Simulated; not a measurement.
# TaGa₂: band-structure calculation

- system: TaGa₂ (P4/mmm, 3 atoms in the cell)
- method: DFT PBE, scalar-relativistic, plane waves, PAW, no spin polarisation

The structure was made by a generator, so it may or may not be a known phase. Figures and captions count atoms from 1; the log counts them from 0 in places.

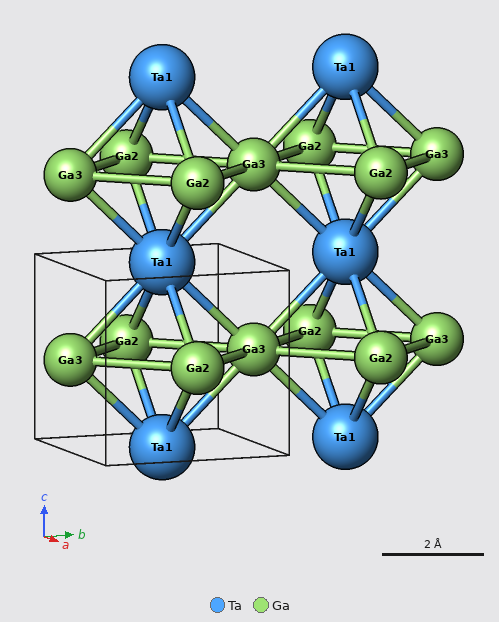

**Figure 1.** The structure as given in the input (ball-and-stick view of the cell of the calculation, repeated 1 × 2 × 2, seen slightly off an axis; atoms are numbered from 1 in the order of the input). An atom can appear more than once, as a periodic image.

### Key numbers

| quantity | value |
| --- | --- |
| outcome | converged |
| space group (tolerance 0.01 Å) | P4/mmm (123) |
| electrons treated | 39 |
| free energy | −17497.9659 eV |
| Fermi energy | 12.197 eV |
| gap on the k-point mesh | none (metallic) |
| pressure | 0.00 GPa |
| largest force (length of the vector) | under 0.001 eV/Å |
| hardware | 1 thread of Intel Xeon @ 2.50GHz (Skylake/Cascade Lake), 189 GiB of memory available, shared host |
| wall time | 1.8 min |
| peak memory | 0.58 GiB |

### Notes

Spin–orbit coupling is left out, which matters for Ta.

### Input
```yaml
crystal:
  lattice:
    - [3.9018861751, 0.0, 0.0]
    - [0.0, 3.9018861751, 0.0]
    - [0.0, 0.0, 3.7115241909]
  atoms:
    - { symbol: Ta, position: [0.5, 0.5, 0.0] }
    - { symbol: Ga, position: [0.0, 0.5, 0.5] }
    - { symbol: Ga, position: [0.5, 0.0, 0.5] }
basis:
  ecutwfc: 420
kpoints:
  mp_grid: { grid: [12, 12, 12] }
  band_path:
    path:
      - [[0.0, 0.0, 0.0], [0.0, 0.5, 0.0], [0.5, 0.5, 0.0], [0.0, 0.0, 0.0], [0.0, 0.0, 0.5], [0.0, 0.5, 0.5], [0.5, 0.5, 0.5], [0.0, 0.0, 0.5]]
      - [[0.0, 0.5, 0.0], [0.0, 0.5, 0.5]]
      - [[0.5, 0.5, 0.0], [0.5, 0.5, 0.5]]
    npoints: 14
hamiltonian:
  xc: pbe
scf:
  occupations: { method: gaussian, width: 0.1 }
  n_extra_bands: 7
output:
  forces: true
  stress: true
  eigenvalues: true
  populations: true
  dos: { projected: true, de: 0.02, nscf_kmesh: { grid: [15, 15, 15] } }
  bader: true
  write_density: true
  write_potential: true
  elf: true
  volumetric_format: npy
```

Run as:
```bash
dft run input.yaml --threads 1 --pin off --max-ram 2560MiB --backend cpu --events-out ev --progress --plain --runs-dir out
```

### Output
```
scf.n_extra_bands = 7 over 20 filled bands (N_el = 39.0): the run solves 27 bands
Engine: dft, x86_64-unknown-linux-gnu
Pseudopotentials: kind: paw
Pseudopotential: Ta, paw, valence charge 13, recommended cutoff 420 eV (normal), Ta.paw
Pseudopotential: Ga, paw, valence charge 13, recommended cutoff 420 eV (normal), Ga.paw
Functional definition: PBE
  parameter kappa = 0.804
  parameter beta = 0.06672455060314922
  exchange = pbe_x(kappa = kappa, mu = beta*pi^2/3)
  correlation = pbe_c(beta = beta)
Crystal: 3 atoms, lattice volume = 56.507 Å³
Basis set: ecut = 420 eV, 1101 PW (Γ), exchange–correlation on 54×54×50 points (8 copies of the dense FFT grid, shifted against one another)
Bands: 27, of which v1, the nominal top of the filled ones, is band 20 counted from 1 (19 counted from 0)
Symmetry: 16 space group operations
Space group: P4/mmm (ITA 123), of the structure as read, at distance tolerance 3.8e-5 Å
k-points: 196 of 1728
Non-local potential: Ta, projectors of the file, l = 0: 3, l = 1: 2, l = 2: 2, l = 3: 1
Non-local potential: Ga, projectors of the file, l = 0: 2, l = 1: 2, l = 2: 3, l = 3: 1
PAW form: soft (Blöchl's): semilocal exchange-correlation on the pseudo side does not see the compensation charge
PAW one-centre angular grid: Ta, 590 points (default); XC on 64 Gauss nodes
PAW one-centre angular grid: Ga, 590 points (default); XC on 64 Gauss nodes
Initial density: superposition of atomic densities (neutral atoms: chi_scale 0, normalization atom), corrected by the library's trained network
Initial wavefunctions: pseudopotential atomic-orbital guess
Functional: x = pbe(κ = 0.804, μ = 0.2195149727645171), c = pbe(β = 0.06672455060314922)
SCF iter   1: F=—  HF=-17497.971764 eV  |F-HF|=—  |Δ(HF+E_count)|=         —  Δρ=6.03e-3  dr2=3.03e-2  ethr=1.77e-3  ⟨swp⟩=5.7  Hψ=24826  notcnv=0  defer=4
preconditioner: auto → Kerker (q_TF=auto, 2.565 Å⁻¹)  [metal: Δε(μ)=0.067 eV  Ē_g=15.068 eV  σ=0.100 eV  W_gap=0.36  n_scr=18 (ndim 8)  ℏωp=27.5 eV  f_vac=0.005  D(μ)=0.58/eV (n_scr^D=0)]
SCF iter   2: F=—  HF=-17497.967017 eV  |F-HF|=—  |Δ(HF+E_count)|=   4.75e-3  Δρ=3.23e-3  dr2=7.21e-3  ethr=7.77e-5  ⟨swp⟩=1.0  Hψ=6874  notcnv=0  defer=4
SCF iter   3: F=—  HF=-17497.965989 eV  |F-HF|=—  |Δ(HF+E_count)|=   1.03e-3  Δρ=8.24e-4  dr2=3.57e-4  ethr=1.85e-5  ⟨swp⟩=2.0  Hψ=5473  notcnv=0  defer=4
SCF iter   4: F=—  HF=-17497.965998 eV  |F-HF|=—  |Δ(HF+E_count)|=   9.32e-6  Δρ=4.53e-4  dr2=8.18e-5  ethr=9.15e-7  ⟨swp⟩=2.0  Hψ=7866  notcnv=0  defer=4
SCF iter   5: F=—  HF=-17497.965939 eV  |F-HF|=—  |Δ(HF+E_count)|=   5.94e-5  Δρ=1.12e-4  dr2=5.55e-6  ethr=2.10e-7  ⟨swp⟩=2.0  Hψ=7754  notcnv=0  defer=4
SCF iter   6: F=—  HF=-17497.965925 eV  |F-HF|=—  |Δ(HF+E_count)|=   1.41e-5  Δρ=2.23e-5  dr2=2.80e-7  ethr=1.42e-8  ⟨swp⟩=2.0  Hψ=5893  notcnv=0  defer=4
SCF iter   7: F=-17497.965925 eV  HF=-17497.965925 eV  |F-HF|=1.41e-8  |Δ(HF+E_count)|=   1.68e-7  Δρ=7.33e-6  dr2=4.17e-8  ethr=2.56e-10  ⟨swp⟩=12.4  Hψ=33931  notcnv=0
SCF 1 converged in 7 iterations: F = -17497.965925 eV  dr2 = 4.17e-8
  greatest PAW one-centre occupation: 0.999 electrons in one spin orbital (limit 2), on the Ta atom at site 0 (counted from 0), in its partial waves of l = 0
```

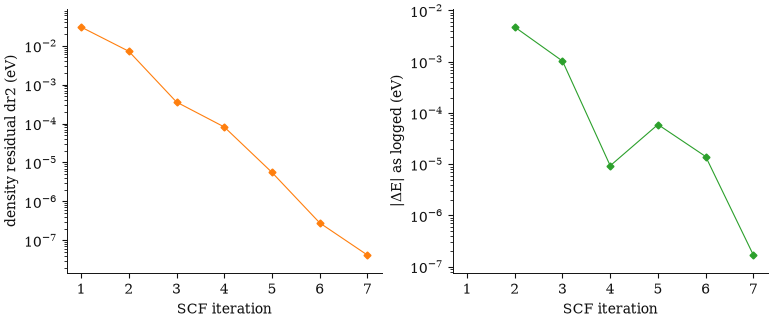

**Figure 2.** Convergence of the self-consistent field: density residual dr2 and size of the energy change against the SCF iteration. The residual falls at every step.

```
NSCF: frozen V_eff on 129 k-points
NSCF: frozen V_eff on 288 k-points
SCF converged after 7 iterations
Free energy (F): -17497.965925 eV
Harris-Foulkes:  -17497.965925 eV  (|F-HF|=1.41e-8)
Internal energy: -17497.962804 eV  (E = F + TS)
E sigma→0 (E₀):  -17497.964364 eV
Entropy (-TS):   -0.003120 eV (-1.040 meV/atom)
Fermi energy:    12.197403 eV
--- Per-component energies (eV) ---
  E_band       = -199.044976
  E_kinetic    = 597.384883
  E_local      = -4434.880504  (includes V_loc(G=0)·N_el)
  E_nonlocal   = 858.814207
  E_hartree    = 2013.176816
  E_xc         = -357.550636
  E_vxc        = -321.127182  (∫ρ·V_xc dr)
  E_paw        = -12368.510059  (= ΣΔE_a)
  E_vpaw       = -925.586677  (= ΣTr[D̂ρ^β])
  E_aug_tail   = -0.000106  (compensation charges beyond the density's cutoff)
  E_ewald      = -3806.397407
  E_smearing   = -0.003120  (= −TS)
  E_closure    = -0.000000  (closes the sum)
  Σ components = -17497.965925   (vs F -17497.965925, Δ=0.00e0)
--- Forces (eV/Å), atoms counted from 1 ---
  atom   1  Ta     0.00000000     0.00000000     0.00000000
  atom   2  Ga     0.00000000     0.00000000     0.00000000
  atom   3  Ga    -0.00000000    -0.00000000     0.00000000
  max |Σ_I F_I| component: 4.06e-29 eV/Å
--- Stress (GPa, compression-positive) ---
       -0.002269       0.000000       0.000000
        0.000000      -0.002269       0.000000
        0.000000       0.000000       0.013967
  P = ⅓ Tr σ = 0.0031 GPa (0.031 kbar)
--- Band table (eV; the first three rows and the last of 196) ---
  k-point 0: bands = ["-55.9412", "-22.4424", "-22.4424", "-22.4331", "-2.6447", "-2.5924", "-2.4355", "-2.4096", "-2.4096", "-2.2301", "-2.2053", "-2.2053", "-2.1501", "-2.0331", "1.7906", "8.6095", "10.6368", "11.7857", "11.7857", "13.2397", "13.2397", "13.3872", "13.6036", "16.6591", "17.7964", "19.1937", "20.7780"]
  k-point 1: bands = ["-55.9411", "-22.4422", "-22.4422", "-22.4382", "-2.6441", "-2.5873", "-2.4325", "-2.4062", "-2.4062", "-2.2269", "-2.2056", "-2.2056", "-2.1485", "-2.0331", "1.8787", "8.6670", "10.5253", "11.4145", "11.4145", "13.0287", "13.6140", "13.6831", "13.6831", "16.9882", "17.1757", "19.9609", "20.9185"]
  k-point 2: bands = ["-55.9409", "-22.4521", "-22.4415", "-22.4415", "-2.6425", "-2.5737", "-2.4242", "-2.3970", "-2.3970", "-2.2186", "-2.2061", "-2.2061", "-2.1433", "-2.0331", "2.1377", "8.8380", "10.0259", "10.7984", "10.7984", "12.6588", "13.6427", "14.5176", "14.5176", "15.7734", "18.0693", "21.0317", "21.3154"]
  k-point 195: bands = ["-55.9387", "-22.4949", "-22.4658", "-22.4658", "-2.4969", "-2.4969", "-2.4789", "-2.3963", "-2.3360", "-2.3360", "-2.2415", "-2.1741", "-2.1206", "-2.1206", "6.3029", "6.3029", "9.1351", "9.9969", "11.3227", "11.7631", "11.7631", "14.2401", "14.2807", "14.6310", "17.3780", "17.3780", "20.2340"]
--- Löwdin populations: 3 sites ---
  site symbol       q [e]
     0     Ta     12.4169
     1     Ga     13.2578
     2     Ga     13.2578
  spilling = 0.001729 (of n_electrons = 39.000000)
--- Bader charges: 3 sites ---
  site symbol  charge [e]  shift [e]
     0     Ta      0.8142     0.0003
     1     Ga     -0.4071     0.0001
     2     Ga     -0.4071     0.0001
  estimated error of the sums over rays = 7.1e-4 e
```

### File bader_charges.tsv
```
# site	symbol	x_ang	y_ang	z_ang	partial_charge_e	electrons	volume_ang3	relative_density_drop	shared_charge_e	partial_wave_shift_e
# quadrature_error_electrons = 7.1e-4
0	Ta	1.9509	1.9509	0.0000	0.81420	72.18580	18.45	-	0.81420	0.00029
1	Ga	0.0000	1.9509	1.8558	-0.40710	31.40710	19.03	-	-0.40710	0.00015
2	Ga	1.9509	0.0000	1.8558	-0.40710	31.40710	19.03	-	-0.40710	0.00015
```

### File populations.tsv
```
# site	symbol	l	j	q
# orbitals = lowdin
# n_electrons = 39.000000
# spilling = 0.001729
0	Ta	0_5S	-	1.906908
0	Ta	0_6S	-	0.481362
0	Ta	1_5P	-	5.969903
0	Ta	2_5D	-	4.058707
1	Ga	0_4S	-	1.117851
1	Ga	1_4P	-	2.163663
1	Ga	2_3D	-	9.976331
2	Ga	0_4S	-	1.117851
2	Ga	1_4P	-	2.163663
2	Ga	2_3D	-	9.976331
```

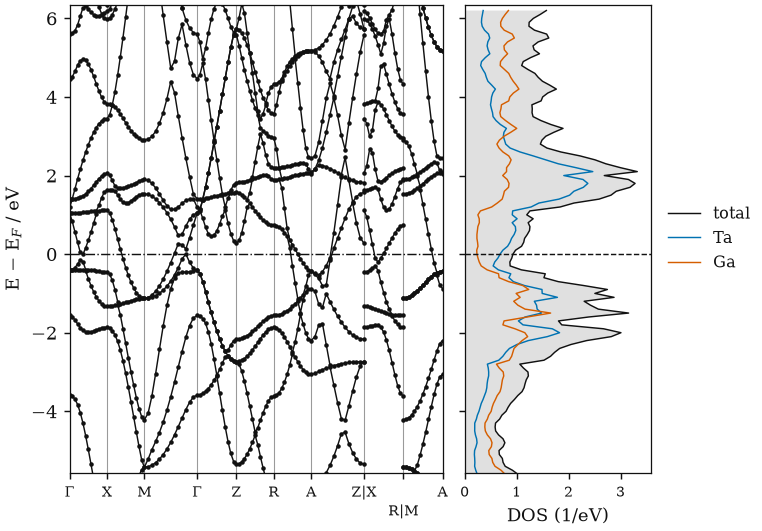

**Figure 3.** Band structure along Γ–X–M–Γ–Z–R–A–Z|X–R|M–A and density of states (projected on Löwdin-orthogonalised atomic shells), with energies from the Fermi level. Bands cross the Fermi level: a metal at this level of theory.

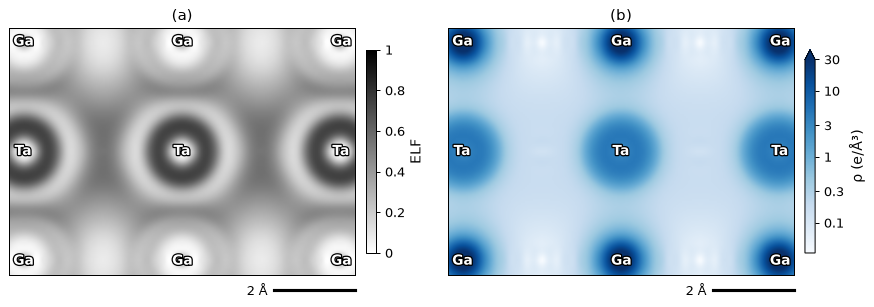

**Figure 4.** (a) electron localisation function; (b) valence pseudo-density on the (101) plane of the conventional cell. Ta–Ga (2.69 Å): ρ is about 0.34 e/Å³ halfway; the ELF is about 0.40 at the midpoint; no shared electron pair. Away from the nuclei the density in this plane falls to 0.03 e/Å³ at its lowest. The strong features right at Ta lie inside the PAW spheres (semicore, d or f shells) and say nothing about bonding. In a PAW calculation such maps are meaningful between the atoms, not at the nuclei.

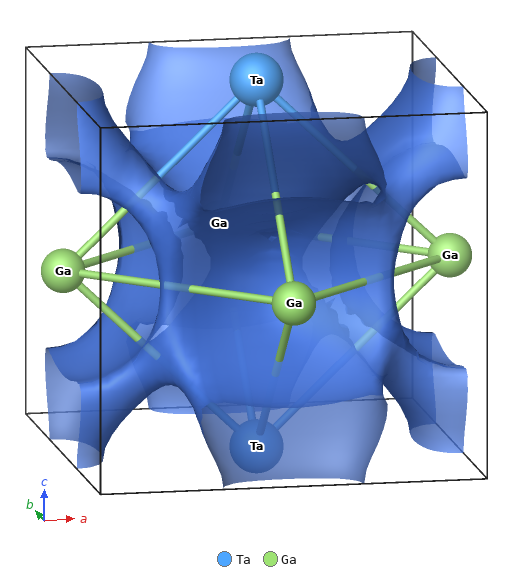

**Figure 5.** Isosurface of the ELF at 0.4 (blue), seen slightly off an axis. Only the valence region is drawn (cores and ρ < 0.01 e/Å³ removed). Sticks mark near contacts. The outline is the cell set on symmetry axes. The ELF exceeds this value in one network that runs through the whole crystal, counted in one cell of 3 atoms. Profiles from the grid: Ta–Ga (2.69 Å): the ELF is about 0.40 at the midpoint (no shared electron pair). Ga–Ga (2.76 Å): the ELF is about 0.45 at the midpoint; no localised pair between them.
